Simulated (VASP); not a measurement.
# Run report: C, molecular dynamics (part 1 of 6)

System: C (disordered cell, 16 atoms in the cell).
Method: Kohn-Sham DFT of a periodic cell, PBE, VASP PAW PBE potentials, recommended, no spin polarisation (VASP 6.6.1).

It belongs to a series of runs on one base structure; here: Langevin dynamics at 4320 K from the last frame before.

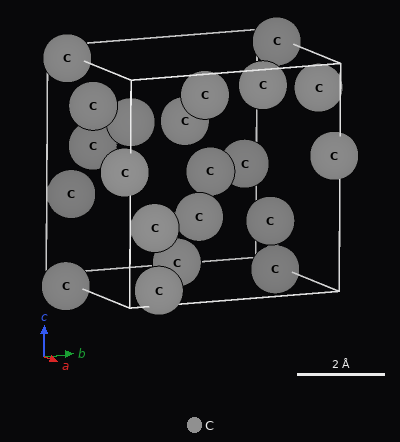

*The input geometry (spheres-only view of the cell of the calculation, seen slightly off an axis).*

INCAR:
```
SYSTEM = C
PREC = Accurate
ENCUT = 520
EDIFF = 1E-5
ISMEAR = -1
SIGMA = 0.3723
LREAL = Auto
LASPH = .True.
NELM = 100
ALGO = Normal
ISIF = 2
LWAVE = .False.
LCHARG = .False.
GGA = PE
NBANDS = 46
ISYM = 0
IBRION = 0
NSW = 40
POTIM = 2.0
TEBEG = 4320.0
TEEND = 4320.0
NELMIN = 4
RANDOM_SEED = 38703 0 0
MDALGO = 3
LANGEVIN_GAMMA = 30
```

KPOINTS:
```
Automatic mesh
0
Gamma
  1 1 1
  0.25 0.25 0.25
```

POSCAR:
```
C
1.0
    5.4696720000     -0.0080320000      0.0476870000
   -0.0080320000      5.1910130000      0.0535580000
    0.0476870000      0.0535580000      5.3543890000
C
16
Direct
    0.0577727917      0.1953983114      0.5582612924
    0.5826443938      0.4952174587      0.3018728739
    0.3009485424      0.8241109846      0.4688267315
    0.4150322891      0.6150413634      0.4672035609
    0.5065315049      0.4552263928      0.7140460543
    0.8978623228      0.9361810022      0.8833811454
    0.2852818547      0.2846255942      0.6884175646
    0.7116256456      0.4685021721      0.8580109193
    0.3413005577      0.9573890114      0.0014486863
    0.9419704979      0.1620555388      0.0560876812
    0.9769597432      0.1264283990      0.3387338987
    0.3720290892      0.0703812041      0.7887166377
    0.4456650359      0.8905023903      0.2352507074
    0.8434783507      0.6922819063      0.9039284235
    0.9489568770      0.9926410471      0.5879666694
    0.5688466514      0.3962394590      0.1067440913
```

Hardware: 1 thread of AMD EPYC (Zen 5), 64 GiB of memory available, shared host.

Launched with:
```bash
cat potpaw_PBE.64/C/POTCAR > POTCAR
mpirun -np 1 vasp_std > vasp.out
```

OSZICAR:
```
N       E                     dE             d eps       ncg     rms          rms(c)
DAV:   1     0.240651139885E+03    0.24065E+03   -0.31536E+04    92   0.128E+03
DAV:   2    -0.101340878613E+03   -0.34199E+03   -0.32225E+03   120   0.258E+02
DAV:   3    -0.124789948853E+03   -0.23449E+02   -0.22782E+02   112   0.655E+01
DAV:   4    -0.125357533251E+03   -0.56758E+00   -0.56530E+00   128   0.108E+01
DAV:   5    -0.125369151582E+03   -0.11618E-01   -0.11608E-01   112   0.163E+00    0.188E+01
DAV:   6    -0.117207707359E+03    0.81614E+01   -0.13141E+01   104   0.172E+01    0.106E+01
DAV:   7    -0.115713645046E+03    0.14941E+01   -0.69173E+00   112   0.116E+01    0.579E+00
DAV:   8    -0.115358499849E+03    0.35515E+00   -0.19665E+00   112   0.611E+00    0.243E+00
DAV:   9    -0.115370124357E+03   -0.11625E-01   -0.24666E-01   104   0.225E+00    0.125E+00
DAV:  10    -0.115368350742E+03    0.17736E-02   -0.26456E-02   112   0.802E-01    0.447E-01
DAV:  11    -0.115369560834E+03   -0.12101E-02   -0.67670E-03   112   0.374E-01    0.104E-01
DAV:  12    -0.115369654613E+03   -0.93779E-04   -0.94994E-04   112   0.148E-01    0.643E-02
DAV:  13    -0.115369794514E+03   -0.13990E-03   -0.24120E-04   104   0.721E-02    0.338E-02
DAV:  14    -0.115369867382E+03   -0.72867E-04   -0.66550E-05   112   0.381E-02    0.129E-02
DAV:  15    -0.115369883911E+03   -0.16530E-04   -0.17092E-05    80   0.192E-02    0.442E-03
DAV:  16    -0.115369885536E+03   -0.16250E-05   -0.26117E-06    46   0.795E-03
      1 T=  4660. E= -.10573317E+03 F= -.11536989E+03 E0= -.11439491E+03  EK= 0.96367E+01 SP= 0.00E+00 SK= 0.00E+00
       N       E                     dE             d eps       ncg     rms          rms(c)
DAV:   1    -0.117878523611E+03   -0.25086E+01   -0.17335E+02    92   0.665E+01    0.435E+00
DAV:   2    -0.117895507550E+03   -0.16984E-01   -0.44124E+00   112   0.102E+01    0.248E+00
DAV:   3    -0.117834540963E+03    0.60967E-01   -0.35409E-01   112   0.276E+00    0.184E+00
DAV:   4    -0.117816268010E+03    0.18273E-01   -0.59520E-02   104   0.119E+00    0.992E-01
DAV:   5    -0.117811906697E+03    0.43613E-02   -0.24682E-02   112   0.739E-01    0.297E-01
DAV:   6    -0.117811908928E+03   -0.22313E-05   -0.47576E-03   104   0.321E-01    0.105E-01
DAV:   7    -0.117811887725E+03    0.21203E-04   -0.49525E-04   104   0.108E-01    0.550E-02
DAV:   8    -0.117811886176E+03    0.15494E-05   -0.75305E-05   112   0.434E-02
      2 T=  5850. E= -.10571294E+03 F= -.11781189E+03 E0= -.11680692E+03  EK= 0.12099E+02 SP= 0.00E+00 SK= 0.00E+00
       N       E                     dE             d eps       ncg     rms          rms(c)
DAV:   1    -0.117517706258E+03    0.29418E+00   -0.42065E+01    92   0.385E+01    0.278E+00
DAV:   2    -0.117731103116E+03   -0.21340E+00   -0.25474E+00   112   0.775E+00    0.115E+00
DAV:   3    -0.117724092375E+03    0.70107E-02   -0.83220E-02   120   0.137E+00    0.773E-01
DAV:   4    -0.117721901922E+03    0.21905E-02   -0.10508E-02   112   0.486E-01    0.450E-01
DAV:   5    -0.117721294913E+03    0.60701E-03   -0.35168E-03   104   0.283E-01    0.164E-01
DAV:   6    -0.117721301358E+03   -0.64455E-05   -0.81427E-04   104   0.136E-01    0.489E-02
DAV:   7    -0.117721310104E+03   -0.87455E-05   -0.11413E-04   112   0.499E-02    0.239E-02
DAV:   8    -0.117721311071E+03   -0.96696E-06   -0.11549E-05    64   0.183E-02
      3 T=  5790. E= -.10574658E+03 F= -.11772131E+03 E0= -.11672257E+03  EK= 0.11975E+02 SP= 0.00E+00 SK= 0.00E+00
       N       E                     dE             d eps       ncg     rms          rms(c)
DAV:   1    -0.116439070892E+03    0.12822E+01   -0.34694E+01    92   0.334E+01    0.236E+00
DAV:   2    -0.116561179038E+03   -0.12211E+00   -0.18571E+00   112   0.677E+00    0.100E+00
DAV:   3    -0.116558572237E+03    0.26068E-02   -0.89929E-02   112   0.143E+00    0.704E-01
DAV:   4    -0.116556733489E+03    0.18387E-02   -0.96811E-03   120   0.457E-01    0.376E-01
DAV:   5    -0.116556319152E+03    0.41434E-03   -0.32290E-03   112   0.271E-01    0.118E-01
DAV:   6    -0.116556339135E+03   -0.19983E-04   -0.53641E-04   104   0.111E-01    0.507E-02
DAV:   7    -0.116556344908E+03   -0.57728E-05   -0.74354E-05   104   0.408E-02
      4 T=  4603. E= -.10703629E+03 F= -.11655634E+03 E0= -.11557985E+03  EK= 0.95201E+01 SP= 0.00E+00 SK= 0.00E+00
       N       E                     dE             d eps       ncg     rms          rms(c)
DAV:   1    -0.116736154321E+03   -0.17982E+00   -0.33707E+01    92   0.314E+01    0.235E+00
DAV:   2    -0.116726597254E+03    0.95571E-02   -0.14951E+00   112   0.625E+00    0.124E+00
DAV:   3    -0.116711872997E+03    0.14724E-01   -0.13438E-01   112   0.173E+00    0.826E-01
DAV:   4    -0.116707045763E+03    0.48272E-02   -0.17489E-02   112   0.670E-01    0.439E-01
DAV:   5    -0.116706232802E+03    0.81296E-03   -0.54691E-03   112   0.355E-01    0.136E-01
DAV:   6    -0.116706241736E+03   -0.89341E-05   -0.95447E-04   112   0.148E-01    0.618E-02
DAV:   7    -0.116706232030E+03    0.97064E-05   -0.12684E-04   104   0.544E-02    0.296E-02
DAV:   8    -0.116706230511E+03    0.15194E-05   -0.16812E-05    72   0.219E-02
      5 T=  3986. E= -.10846326E+03 F= -.11670623E+03 E0= -.11573160E+03  EK= 0.82430E+01 SP= 0.00E+00 SK= 0.00E+00
       N       E                     dE             d eps       ncg     rms          rms(c)
DAV:   1    -0.117663534826E+03   -0.95730E+00   -0.30537E+01    92   0.295E+01    0.170E+00
DAV:   2    -0.117734856000E+03   -0.71321E-01   -0.12369E+00   112   0.547E+00    0.980E-01
DAV:   3    -0.117729113706E+03    0.57423E-02   -0.69762E-02   112   0.122E+00    0.666E-01
DAV:   4    -0.117726993003E+03    0.21207E-02   -0.78326E-03   104   0.441E-01    0.306E-01
DAV:   5    -0.117726749479E+03    0.24352E-03   -0.23477E-03   112   0.241E-01    0.110E-01
DAV:   6    -0.117726759394E+03   -0.99146E-05   -0.38400E-04   112   0.945E-02    0.390E-02
DAV:   7    -0.117726759152E+03    0.24197E-06   -0.52479E-05   104   0.354E-02
      6 T=  4395. E= -.10863722E+03 F= -.11772676E+03 E0= -.11678219E+03  EK= 0.90895E+01 SP= 0.00E+00 SK= 0.00E+00
       N       E                     dE             d eps       ncg     rms          rms(c)
DAV:   1    -0.118780801362E+03   -0.10540E+01   -0.34620E+01    92   0.322E+01    0.216E+00
DAV:   2    -0.118850587619E+03   -0.69786E-01   -0.14623E+00   112   0.599E+00    0.112E+00
DAV:   3    -0.118840453744E+03    0.10134E-01   -0.82107E-02   112   0.137E+00    0.773E-01
DAV:   4    -0.118836569540E+03    0.38842E-02   -0.11783E-02   112   0.551E-01    0.365E-01
DAV:   5    -0.118836252151E+03    0.31739E-03   -0.36032E-03   104   0.291E-01    0.115E-01
DAV:   6    -0.118836277793E+03   -0.25642E-04   -0.62244E-04   112   0.112E-01    0.509E-02
DAV:   7    -0.118836280733E+03   -0.29398E-05   -0.56477E-05   104   0.373E-02
      7 T=  4791. E= -.10892757E+03 F= -.11883628E+03 E0= -.11791526E+03  EK= 0.99087E+01 SP= 0.00E+00 SK= 0.00E+00
       N       E                     dE             d eps       ncg     rms          rms(c)
DAV:   1    -0.118614697830E+03    0.22158E+00   -0.27962E+01    92   0.306E+01    0.259E+00
DAV:   2    -0.118746706016E+03   -0.13201E+00   -0.17801E+00   112   0.665E+00    0.978E-01
DAV:   3    -0.118741799678E+03    0.49063E-02   -0.83797E-02   120   0.135E+00    0.734E-01
DAV:   4    -0.118739724610E+03    0.20751E-02   -0.77703E-03   112   0.429E-01    0.448E-01
DAV:   5    -0.118738901027E+03    0.82358E-03   -0.29176E-03   104   0.271E-01    0.120E-01
DAV:   6    -0.118738926410E+03   -0.25383E-04   -0.65473E-04   112   0.115E-01    0.413E-02
DAV:   7    -0.118738925932E+03    0.47866E-06   -0.75294E-05   104   0.431E-02
      8 T=  4302. E= -.10984176E+03 F= -.11873893E+03 E0= -.11781740E+03  EK= 0.88972E+01 SP= 0.00E+00 SK= 0.00E+00
       N       E                     dE             d eps       ncg     rms          rms(c)
DAV:   1    -0.117203297211E+03    0.15356E+01   -0.22365E+01    92   0.270E+01    0.189E+00
DAV:   2    -0.117290639006E+03   -0.87342E-01   -0.13176E+00   120   0.569E+00    0.886E-01
DAV:   3    -0.117284893849E+03    0.57452E-02   -0.56311E-02   120   0.114E+00    0.594E-01
DAV:   4    -0.117282824008E+03    0.20698E-02   -0.80496E-03   104   0.424E-01    0.290E-01
DAV:   5    -0.117282564414E+03    0.25959E-03   -0.17680E-03   112   0.215E-01    0.982E-02
DAV:   6    -0.117282597214E+03   -0.32800E-04   -0.41613E-04   112   0.959E-02    0.415E-02
DAV:   7    -0.117282596930E+03    0.28408E-06   -0.39815E-05    80   0.317E-02
      9 T=  3147. E= -.11077435E+03 F= -.11728260E+03 E0= -.11632459E+03  EK= 0.65082E+01 SP= 0.00E+00 SK= 0.00E+00
       N       E                     dE             d eps       ncg     rms          rms(c)
DAV:   1    -0.116439475687E+03    0.84312E+00   -0.20146E+01    92   0.245E+01    0.168E+00
DAV:   2    -0.116474767900E+03   -0.35292E-01   -0.95091E-01   112   0.486E+00    0.950E-01
DAV:   3    -0.116466248398E+03    0.85195E-02   -0.77723E-02   112   0.133E+00    0.605E-01
DAV:   4    -0.116464471072E+03    0.17773E-02   -0.10606E-02   112   0.480E-01    0.321E-01
DAV:   5    -0.116464133517E+03    0.33756E-03   -0.25182E-03   112   0.225E-01    0.105E-01
DAV:   6    -0.116464110537E+03    0.22981E-04   -0.44155E-04   112   0.103E-01    0.340E-02
DAV:   7    -0.116464112105E+03   -0.15688E-05   -0.90861E-05   104   0.460E-02
     10 T=  2633. E= -.11101774E+03 F= -.11646411E+03 E0= -.11547973E+03  EK= 0.54464E+01 SP= 0.00E+00 SK= 0.00E+00
       N       E                     dE             d eps       ncg     rms          rms(c)
DAV:   1    -0.117118687823E+03   -0.65458E+00   -0.30236E+01    92   0.292E+01    0.180E+00
DAV:   2    -0.117184502509E+03   -0.65815E-01   -0.12092E+00   112   0.522E+00    0.107E+00
DAV:   3    -0.117172588572E+03    0.11914E-01   -0.60297E-02   112   0.124E+00    0.703E-01
DAV:   4    -0.117168588469E+03    0.40001E-02   -0.15626E-02   104   0.602E-01    0.333E-01
DAV:   5    -0.117168163528E+03    0.42494E-03   -0.34284E-03   112   0.273E-01    0.118E-01
DAV:   6    -0.117168195839E+03   -0.32311E-04   -0.50734E-04   104   0.101E-01    0.463E-02
DAV:   7    -0.117168193286E+03    0.25537E-05   -0.51023E-05   104   0.362E-02
     11 T=  3071. E= -.11081693E+03 F= -.11716819E+03 E0= -.11619810E+03  EK= 0.63513E+01 SP= 0.00E+00 SK= 0.00E+00
       N       E                     dE             d eps       ncg     rms          rms(c)
DAV:   1    -0.117502918482E+03   -0.33472E+00   -0.26194E+01    92   0.283E+01    0.181E+00
DAV:   2    -0.117598827141E+03   -0.95909E-01   -0.13357E+00   112   0.560E+00    0.860E-01
DAV:   3    -0.117593304509E+03    0.55226E-02   -0.52389E-02   120   0.113E+00    0.561E-01
DAV:   4    -0.117591086921E+03    0.22176E-02   -0.92626E-03   112   0.461E-01    0.239E-01
DAV:   5    -0.117591006417E+03    0.80505E-04   -0.17727E-03   112   0.206E-01    0.833E-02
DAV:   6    -0.117591037471E+03   -0.31055E-04   -0.33001E-04   112   0.853E-02    0.391E-02
DAV:   7    -0.117591039933E+03   -0.24614E-05   -0.37633E-05    80   0.304E-02
     12 T=  3873. E= -.10958092E+03 F= -.11759104E+03 E0= -.11666554E+03  EK= 0.80101E+01 SP= 0.00E+00 SK= 0.00E+00
       N       E                     dE             d eps       ncg     rms          rms(c)
DAV:   1    -0.118337503869E+03   -0.74647E+00   -0.48991E+01    92   0.375E+01    0.283E+00
DAV:   2    -0.118381911924E+03   -0.44408E-01   -0.21034E+00   112   0.721E+00    0.159E+00
DAV:   3    -0.118360036378E+03    0.21876E-01   -0.17351E-01   112   0.190E+00    0.108E+00
DAV:   4    -0.118355315457E+03    0.47209E-02   -0.17014E-02   112   0.636E-01    0.508E-01
DAV:   5    -0.118354942336E+03    0.37312E-03   -0.42931E-03   112   0.329E-01    0.130E-01
DAV:   6    -0.118354950083E+03   -0.77478E-05   -0.71750E-04   112   0.129E-01    0.558E-02
DAV:   7    -0.118354949701E+03    0.38271E-06   -0.80123E-05   104   0.465E-02
     13 T=  4307. E= -.10944735E+03 F= -.11835495E+03 E0= -.11748910E+03  EK= 0.89076E+01 SP= 0.00E+00 SK= 0.00E+00
       N       E                     dE             d eps       ncg     rms          rms(c)
DAV:   1    -0.117257521005E+03    0.10974E+01   -0.21231E+01    92   0.271E+01    0.199E+00
DAV:   2    -0.117339265603E+03   -0.81745E-01   -0.13053E+00   120   0.572E+00    0.883E-01
DAV:   3    -0.117338627092E+03    0.63851E-03   -0.66149E-02   112   0.122E+00    0.604E-01
DAV:   4    -0.117337924280E+03    0.70281E-03   -0.62566E-03   120   0.399E-01    0.300E-01
DAV:   5    -0.117337941538E+03   -0.17259E-04   -0.17353E-03   112   0.214E-01    0.854E-02
DAV:   6    -0.117337968878E+03   -0.27339E-04   -0.30237E-04   112   0.847E-02    0.357E-02
DAV:   7    -0.117337968824E+03    0.53585E-07   -0.39077E-05    96   0.309E-02
     14 T=  3522. E= -.11005391E+03 F= -.11733797E+03 E0= -.11650639E+03  EK= 0.72841E+01 SP= 0.00E+00 SK= 0.00E+00
       N       E                     dE             d eps       ncg     rms          rms(c)
DAV:   1    -0.117443650854E+03   -0.10568E+00   -0.45034E+01    92   0.356E+01    0.257E+00
DAV:   2    -0.117427928690E+03    0.15722E-01   -0.12776E+00   120   0.567E+00    0.132E+00
DAV:   3    -0.117414372770E+03    0.13556E-01   -0.11870E-01   112   0.167E+00    0.861E-01
DAV:   4    -0.117411455783E+03    0.29170E-02   -0.17635E-02   112   0.648E-01    0.392E-01
DAV:   5    -0.117411267846E+03    0.18794E-03   -0.33638E-03   112   0.302E-01    0.131E-01
DAV:   6    -0.117411300848E+03   -0.33002E-04   -0.75880E-04   112   0.132E-01    0.535E-02
DAV:   7    -0.117411296321E+03    0.45266E-05   -0.10856E-04   104   0.507E-02    0.243E-02
DAV:   8    -0.117411298727E+03   -0.24052E-05   -0.10921E-05    64   0.173E-02
     15 T=  3693. E= -.10977448E+03 F= -.11741130E+03 E0= -.11656076E+03  EK= 0.76368E+01 SP= 0.00E+00 SK= 0.00E+00
       N       E                     dE             d eps       ncg     rms          rms(c)
DAV:   1    -0.118257849752E+03   -0.84655E+00   -0.22093E+01    92   0.260E+01    0.176E+00
DAV:   2    -0.118341776503E+03   -0.83927E-01   -0.11973E+00   120   0.525E+00    0.955E-01
DAV:   3    -0.118335945410E+03    0.58311E-02   -0.46587E-02   112   0.101E+00    0.665E-01
DAV:   4    -0.118333940959E+03    0.20045E-02   -0.70755E-03   112   0.440E-01    0.344E-01
DAV:   5    -0.118333578680E+03    0.36228E-03   -0.28428E-03   112   0.264E-01    0.103E-01
DAV:   6    -0.118333629779E+03   -0.51099E-04   -0.51072E-04   104   0.100E-01    0.385E-02
DAV:   7    -0.118333629725E+03    0.54024E-07   -0.41409E-05    96   0.327E-02
     16 T=  4201. E= -.10964570E+03 F= -.11833363E+03 E0= -.11742972E+03  EK= 0.86879E+01 SP= 0.00E+00 SK= 0.00E+00
       N       E                     dE             d eps       ncg     rms          rms(c)
DAV:   1    -0.118071152367E+03    0.26248E+00   -0.20947E+01    92   0.262E+01    0.161E+00
DAV:   2    -0.118179151141E+03   -0.10800E+00   -0.12751E+00   112   0.546E+00    0.743E-01
DAV:   3    -0.118176226747E+03    0.29244E-02   -0.34861E-02   120   0.919E-01    0.494E-01
DAV:   4    -0.118175266128E+03    0.96062E-03   -0.62280E-03   112   0.389E-01    0.248E-01
DAV:   5    -0.118175221570E+03    0.44558E-04   -0.16809E-03   112   0.192E-01    0.892E-02
DAV:   6    -0.118175254141E+03   -0.32571E-04   -0.27370E-04   104   0.765E-02    0.388E-02
DAV:   7    -0.118175258578E+03   -0.44364E-05   -0.29934E-05    72   0.273E-02
     17 T=  4425. E= -.10902316E+03 F= -.11817526E+03 E0= -.11722278E+03  EK= 0.91521E+01 SP= 0.00E+00 SK= 0.00E+00
       N       E                     dE             d eps       ncg     rms          rms(c)
DAV:   1    -0.117506237658E+03    0.66902E+00   -0.32589E+01    92   0.316E+01    0.199E+00
DAV:   2    -0.117589299275E+03   -0.83062E-01   -0.14004E+00   112   0.583E+00    0.974E-01
DAV:   3    -0.117584427973E+03    0.48713E-02   -0.75643E-02   112   0.128E+00    0.647E-01
DAV:   4    -0.117582404949E+03    0.20230E-02   -0.63748E-03   112   0.395E-01    0.306E-01
DAV:   5    -0.117582155054E+03    0.24990E-03   -0.18766E-03   104   0.222E-01    0.659E-02
DAV:   6    -0.117582178988E+03   -0.23935E-04   -0.38074E-04   120   0.886E-02    0.336E-02
DAV:   7    -0.117582177706E+03    0.12819E-05   -0.31435E-05    72   0.284E-02
     18 T=  4695. E= -.10787246E+03 F= -.11758218E+03 E0= -.11662176E+03  EK= 0.97097E+01 SP= 0.00E+00 SK= 0.00E+00
```

The PBE dynamics run behind this (16 atoms in its input) took 4.1 min of wall time on one MPI rank of AMD EPYC 9R45 (Zen 5). The machine was shared, so the time is rough.
